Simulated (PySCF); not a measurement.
# C₈H₁₃FO: vibronic structure

Aim: compute the vibronic structure of C₈H₁₃FO (`C=C1CC[C@]1(F)COCC`).

Computed with PySCF 2.14.0 and routines of our own; the level stands in each step. Atoms count from 0.

## 1. The starting structure

23 atoms, charge 0, multiplicity 1; geometry from: GFN2-xTB.

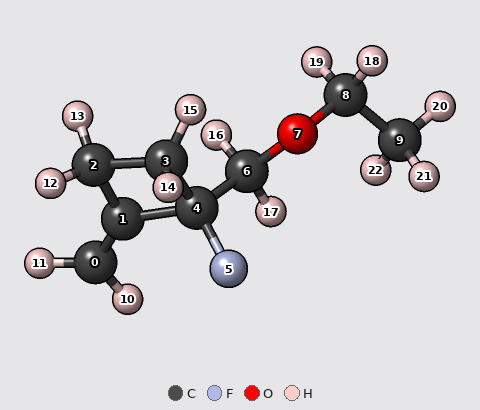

The starting geometry (carbon dark grey, fluorine light blue, oxygen red, hydrogen pink).

## 2. Vibronic structure: TDDFT PBE0/def2-SV(P)

What the job is given:

```
{"job": {"kind": "vib", "xc": "PBE0", "basis": "def2-SV(P)", "tda": false}, "charge": 0, "multiplicity": 1}
C     -2.742796    -1.375853     0.916121
C     -2.181495    -0.340723     0.328826
C     -2.580997     0.603641    -0.774923
C     -1.399785     1.511410    -0.383080
C     -0.905208     0.428072     0.591750
F     -0.769684     0.861610     1.899743
C      0.379177    -0.291745     0.184068
O      1.350404     0.664820    -0.160022
C      2.574520     0.129131    -0.610595
C      3.424935    -0.496146     0.493323
H     -2.275483    -1.874194     1.748120
H     -3.698698    -1.754389     0.594583
H     -3.571576     1.041978    -0.668008
H     -2.495721     0.168934    -1.770037
H     -1.700389     2.413320     0.142421
H     -0.691804     1.762713    -1.167009
H      0.167255    -0.948270    -0.675670
H      0.704543    -0.916041     1.026922
H      3.102654     0.984743    -1.039990
H      2.389483    -0.608537    -1.407515
H      4.415808    -0.716337     0.105842
H      3.515715     0.199782     1.323395
H      2.984390    -1.420933     0.857687
```

Method: TDDFT PBE0/def2-SV(P) vertical-gradient vibronic structure (displaced harmonic oscillators, Condon), gas phase.

Launch:

```
OMP_NUM_THREADS=1 python excited_run.py task.json out
```

One launch serves the whole session: the jobs run in the order shown.

Log:

```text
final grid: 84056 points
cycle   1  E = -486.6253662938  dE =  1.307e+00  |g| = 7.480e-01  |ddm| = 4.976e+00
cycle   2  E = -486.5404268020  dE =  8.494e-02  |g| = 1.034e+00  |ddm| = 2.107e+00
cycle   3  E = -486.7355688618  dE = -1.951e-01  |g| = 1.121e-01  |ddm| = 1.326e+00
cycle   4  E = -486.7379955910  dE = -2.427e-03  |g| = 4.277e-02  |ddm| = 1.755e-01
cycle   5  E = -486.7384023748  dE = -4.068e-04  |g| = 1.499e-02  |ddm| = 6.066e-02
cycle   6  E = -486.7384536304  dE = -5.126e-05  |g| = 4.526e-03  |ddm| = 1.820e-02
cycle   7  E = -486.7384586265  dE = -4.996e-06  |g| = 7.778e-04  |ddm| = 4.911e-03
cycle   8  E = -486.7384587587  dE = -1.322e-07  |g| = 2.015e-04  |ddm| = 1.262e-03
cycle   9  E = -486.7384587663  dE = -7.604e-09  |g| = 6.852e-05  |ddm| = 2.704e-04
cycle  10  E = -486.7384587672  dE = -8.290e-10  |g| = 1.694e-05  |ddm| = 8.056e-05
converged SCF energy = -486.7384587672

Singlet excitations (eV, f): 6.487 (0.0289)  6.884 (0.0295)  6.998 (0.1493)  7.452 (0.1323)  7.897 (0.0205)  7.983 (0.0035)

State S1  6.4866 eV  f = 0.02888  H->L 0.72, H-1->L 0.27
  relaxed dipole 14.132 D, largest gradient of the excitation energy 0.0901 Eh/bohr
  mode    cm-1        S   lambda/meV  Raman
    3     70.5   28.0639     245.3   0.051
   50   1772.9    0.8733     192.0   1.000
   40   1338.8    0.3992      66.3   0.261
   14    530.0    0.5244      34.5   0.054
   39   1276.1    0.2085      33.0   0.124
    4    103.5    1.9918      25.6   0.008
    6    191.7    1.0023      23.8   0.013
   11    384.6    0.4132      19.7   0.022
   35   1198.3    0.1285      19.1   0.067
   29   1078.2    0.1336      17.9   0.057
   46   1461.9    0.0896      16.2   0.070
   28   1064.4    0.1215      16.0   0.050
  reorganisation energy 0.8689 eV, total S 35.967, 0-0 5.6177 eV

State S3  6.9981 eV  f = 0.14929  H-1->L 0.38, H-3->L 0.37, H->L 0.16
  relaxed dipole 2.674 D, largest gradient of the excitation energy 0.1344 Eh/bohr
  mode    cm-1        S   lambda/meV  Raman
   50   1772.9    1.4026     308.3   1.000
   16    701.3    1.8814     163.6   0.210
    3     70.5    3.6437      31.9   0.004
   39   1276.1    0.2010      31.8   0.074
   13    474.7    0.3861      22.7   0.020
   11    384.6    0.4147      19.8   0.014
    4    103.5    1.4291      18.3   0.003
   14    530.0    0.2521      16.6   0.016
   36   1221.4    0.1084      16.4   0.037
   34   1188.0    0.1016      15.0   0.033
   28   1064.4    0.1059      14.0   0.027
   17    791.1    0.1287      12.6   0.018
  reorganisation energy 0.7736 eV, total S 11.318, 0-0 6.2245 eV
  absorption maximum 6.922 eV, width 0.808 eV

State S4  7.4517 eV  f = 0.13226  H-3->L 0.45, H-1->L 0.19, H-2->L 0.16
  relaxed dipole 3.069 D, largest gradient of the excitation energy 0.1215 Eh/bohr
  mode    cm-1        S   lambda/meV  Raman
    3     70.5   80.6587     705.1   0.080
   50   1772.9    1.5910     349.7   1.000
    4    103.5    4.6236      59.3   0.010
   34   1188.0    0.3350      49.3   0.095
    5    132.2    2.5657      42.0   0.009
    8    252.6    0.8882      27.8   0.011
   20    901.4    0.2150      24.0   0.035
   17    791.1    0.1504      14.8   0.019
   56   3008.0    0.0388      14.5   0.070
   27   1048.1    0.1026      13.3   0.023
   28   1064.4    0.0997      13.2   0.023
   44   1445.2    0.0703      12.6   0.029
  reorganisation energy 1.4077 eV, total S 92.408, 0-0 6.0440 eV

State T1  4.2145 eV  f = 0.00000  H-1->L 0.48, H->L 0.46
  relaxed dipole 2.325 D, largest gradient of the excitation energy 0.1707 Eh/bohr
  mode    cm-1        S   lambda/meV  Raman
   50   1772.9    3.3004     725.5   1.000
    3     70.5    6.0584      53.0   0.003
   18    799.8    0.2339      23.2   0.014
   42   1398.7    0.0738      12.8   0.014
    4    103.5    0.6133       7.9   0.001
   62   3100.6    0.0199       7.7   0.018
    5    132.2    0.3597       5.9   0.001
   15    641.8    0.0680       5.4   0.003
   44   1445.2    0.0266       4.8   0.005
    8    252.6    0.1267       4.0   0.001
   56   3008.0    0.0084       3.1   0.007
   27   1048.1    0.0203       2.6   0.002
  reorganisation energy 0.8750 eV, total S 11.143, 0-0 3.3395 eV
```

Wall time 47 s (1 thread of Intel Xeon 6975P-C, shared host); peak memory 1 GiB.

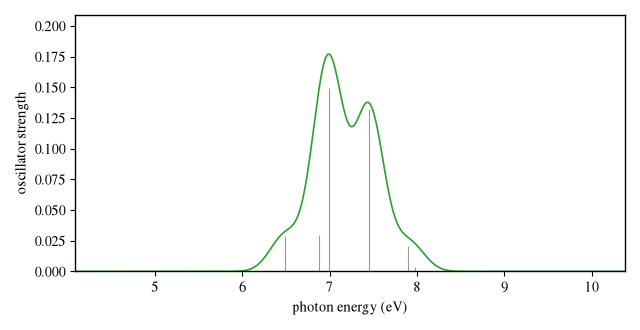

Absorption lines of the singlets. Lines are broadened to a width of 0.40 eV (Gaussian).

## 3. Vibronic structure: TDDFT PBE0/6-31G

The job, as its differences from that of step 2:

```diff
@@ -1,2 +1,2 @@
-{"job": {"kind": "vib", "xc": "PBE0", "basis": "def2-SV(P)", "tda": false}, "charge": 0, "multiplicity": 1}
+{"job": {"kind": "vib", "xc": "PBE0", "basis": "6-31G", "tda": false, "temperature": 10, "grid": 2, "nbright": 1}, "charge": 0, "multiplicity": 1}
 C     -2.742796    -1.375853     0.916121
```

Method: TDDFT PBE0/6-31G vertical-gradient vibronic structure (displaced harmonic oscillators, Condon), gas phase.

Log:

```text
coarse grid: 18920 points
cycle   1  E = -486.9439376264  dE =  1.462e+00  |g| = 7.469e-01  |ddm| = 4.420e+00
cycle   2  E = -486.8469627003  dE =  9.697e-02  |g| = 1.070e+00  |ddm| = 2.068e+00
cycle   3  E = -487.0601769966  dE = -2.132e-01  |g| = 1.053e-01  |ddm| = 1.255e+00
cycle   4  E = -487.0627013483  dE = -2.524e-03  |g| = 3.239e-02  |ddm| = 1.582e-01
cycle   5  E = -487.0629158758  dE = -2.145e-04  |g| = 1.464e-02  |ddm| = 4.625e-02
cycle   6  E = -487.0629713839  dE = -5.551e-05  |g| = 2.035e-03  |ddm| = 1.471e-02
cycle   7  E = -487.0629723298  dE = -9.459e-07  |g| = 8.075e-04  |ddm| = 3.494e-03
final grid: 182312 points
cycle   8  E = -486.9936039146  dE = -3.126e-05  |g| = 1.172e-02  |ddm| = 2.986e-02
cycle   9  E = -486.9935820649  dE =  2.185e-05  |g| = 1.603e-02  |ddm| = 2.759e-02
cycle  10  E = -486.9936351139  dE = -5.305e-05  |g| = 1.776e-03  |ddm| = 1.671e-02
cycle  11  E = -486.9936358123  dE = -6.983e-07  |g| = 2.026e-04  |ddm| = 1.943e-03
cycle  12  E = -486.9936358183  dE = -6.047e-09  |g| = 1.385e-04  |ddm| = 3.663e-04
cycle  13  E = -486.9936358232  dE = -4.870e-09  |g| = 2.639e-05  |ddm| = 1.744e-04
cycle  14  E = -486.9936358233  dE = -1.635e-10  |g| = 7.926e-06  |ddm| = 3.581e-05
converged SCF energy = -486.9936358233

Singlet excitations (eV, f): 6.566 (0.0221)  7.065 (0.0228)  7.188 (0.1294)  7.646 (0.1782)  8.159 (0.0026)  8.199 (0.0038)

State S1  6.5655 eV  f = 0.02212  H->L 0.81, H-1->L 0.18
  relaxed dipole 14.592 D, largest gradient of the excitation energy 0.0891 Eh/bohr
  mode    cm-1        S   lambda/meV  Raman
    3     70.5   24.2323     211.8   0.043
   50   1772.9    0.8845     194.4   1.000
   40   1338.8    0.3534      58.7   0.228
   14    530.0    0.6367      41.8   0.064
   39   1276.1    0.2506      39.6   0.147
    4    103.5    2.4416      31.3   0.009
    6    191.7    1.0976      26.1   0.015
   29   1078.2    0.1411      18.9   0.059
   35   1198.3    0.1245      18.5   0.064
   11    384.6    0.3843      18.3   0.020
   28   1064.4    0.1324      17.5   0.054
   46   1461.9    0.0882      16.0   0.068
  reorganisation energy 0.8618 eV, total S 33.120, 0-0 5.7037 eV

State S4  7.6465 eV  f = 0.17824  H-1->L 0.31, H-3->L 0.29, H-2->L 0.22
  relaxed dipole 3.300 D, largest gradient of the excitation energy 0.1238 Eh/bohr
  mode    cm-1        S   lambda/meV  Raman
    3     70.5   67.7082     591.9   0.062
   50   1772.9    1.7328     380.9   1.000
    4    103.5    4.0977      52.6   0.008
    5    132.2    2.0518      33.6   0.007
   34   1188.0    0.2131      31.4   0.055
    8    252.6    0.8805      27.6   0.010
   20    901.4    0.1827      20.4   0.027
   56   3008.0    0.0439      16.4   0.073
   44   1445.2    0.0725      13.0   0.028
   17    791.1    0.1213      11.9   0.014
   45   1460.4    0.0493       8.9   0.019
   31   1140.1    0.0616       8.7   0.015
  reorganisation energy 1.2775 eV, total S 78.136, 0-0 6.3690 eV

State T1  4.3022 eV  f = 0.00000  H-1->L 0.63, H->L 0.31
  relaxed dipole 2.754 D, largest gradient of the excitation energy 0.1704 Eh/bohr
  mode    cm-1        S   lambda/meV  Raman
   50   1772.9    3.3369     733.5   1.000
    3     70.5    5.0856      44.5   0.002
   18    799.8    0.2619      26.0   0.016
   42   1398.7    0.0710      12.3   0.013
    4    103.5    0.6847       8.8   0.001
   62   3100.6    0.0194       7.4   0.018
   15    641.8    0.0835       6.6   0.003
    5    132.2    0.3350       5.5   0.001
    8    252.6    0.1571       4.9   0.001
   44   1445.2    0.0254       4.5   0.005
   56   3008.0    0.0077       2.9   0.007
   27   1048.1    0.0193       2.5   0.002
  reorganisation energy 0.8796 eV, total S 10.326, 0-0 3.4226 eV
```

Run time: 78 s. Hardware: 1 thread of Intel Xeon 6975P-C, shared host; peak memory 0.88 GiB.

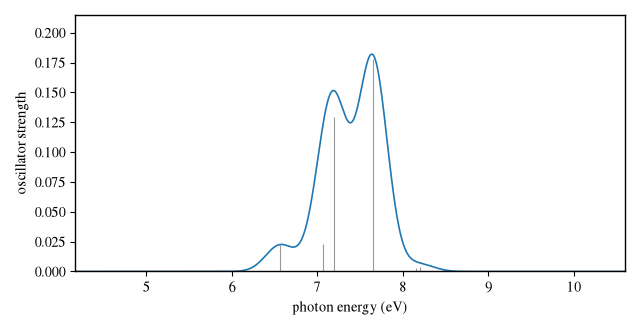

Absorption lines of the singlets. Lines are broadened to a width of 0.40 eV (Gaussian).

## 4. What came out

```
                                                                                       quantity                      value
S1: vertical, reorganisation, 0-0, total S (step 2, TDDFT PBE0/def2-SV(P), modes from GFN2-xTB)  6.49, 0.87, 5.62 eV; 36.0
S3: vertical, reorganisation, 0-0, total S (step 2, TDDFT PBE0/def2-SV(P), modes from GFN2-xTB)  7.00, 0.77, 6.22 eV; 11.3
S4: vertical, reorganisation, 0-0, total S (step 2, TDDFT PBE0/def2-SV(P), modes from GFN2-xTB)  7.45, 1.41, 6.04 eV; 92.4
     S1: vertical, reorganisation, 0-0, total S (step 3, TDDFT PBE0/6-31G, modes from GFN2-xTB)  6.57, 0.86, 5.70 eV; 33.1
     S4: vertical, reorganisation, 0-0, total S (step 3, TDDFT PBE0/6-31G, modes from GFN2-xTB)  7.65, 1.28, 6.37 eV; 78.1
       T1: vertical, reorganisation, 0-0, total S (step 3, TDA PBE0/6-31G, modes from GFN2-xTB)  4.30, 0.88, 3.42 eV; 10.3
```

What this shows: In steps 2, 3 the harmonic model is doubtful. Where the total S runs above about 15, soft modes carry it and the harmonic 0-0 value is unusable. The vibronic model keeps the ground-state modes (from xTB) and shifts them along the gradient alone, so it can miss much of the relaxation that a full optimisation finds.
